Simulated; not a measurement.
# Amorphous 88HfO₂–12Y₂O₃ (mol %): pair distribution functions

Amorphous 88HfO₂–12Y₂O₃ (mol %) at 8.36 g/cm³. 81 atoms were melted at 5000 K with the pair potential of Pedone and co-workers (2006) and cooled to 300 K at 50 K/ps; then Hf took the place of Zr and Y took the place of Er. After that cell and atoms were relaxed with PBE, which took the density from 7.67 to 8.36 g/cm³. g(r) compares the number of pairs at each distance with that of a uniform spread of atoms; distances are smeared by 0.07 Å. Other pairs aren't drawn.

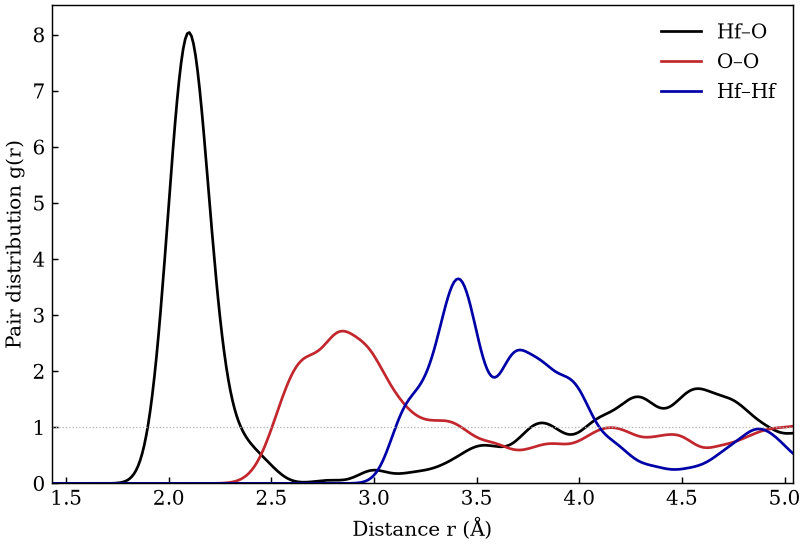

The Hf–O bonds average 2.14 Å, with a spread of 0.11 Å. Any cutoff between 2.49 and 2.77 Å counts the same neighbours: 6.23 for each Hf atom on average. Beyond 5.0 Å, half the width of the box, the cell's own copies would show.

Values given without a source come from calculations.

Run time: 2.4 min on 4 threads of Intel Xeon 6975P-C (Granite Rapids), shared host (cell relaxation, PBE, Y6Hf22O53, 81 atoms, k-mesh 1×1×1, cutoff 420 eV).
